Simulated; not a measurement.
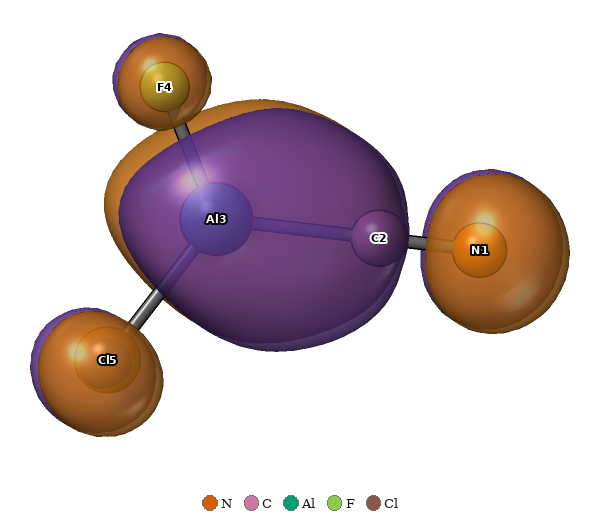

*CAlClFN (SMILES N#[C][Al]([F])[Cl]). One frontier orbital at ±0.08 Å⁻³ᐟ² (orange and purple are the two phases), seen across its widest extent.*

These are results of RKS LDA/def2-SVP, not measurements.

```xyz
5

N     1.2721   -1.3655    1.5914
C     0.6457   -0.7424    0.8271
Al   -0.3597    0.2680   -0.4340
F    -1.5858   -0.4821   -1.2352
Cl    0.0776    2.2484   -0.7908
```

### Which orbital is it: HOMO or LUMO?

The LUMO, at −3.14 eV. It lies mainly on Al3 (about 50 %), N1 (about 20 %), C2 (about 20 %) and Cl5 (about 5 %); it changes sign across the molecular plane (π type); π-bonding across C2–Al3; π-antibonding (a node) across N1–C2.

The LDA/def2-SVP relaxation behind this (5 atoms in its input) took 7.1 s of wall time on one thread of Arm Neoverse V1, with a peak memory of 0.14 GiB. The host was shared, and the program was a development build.
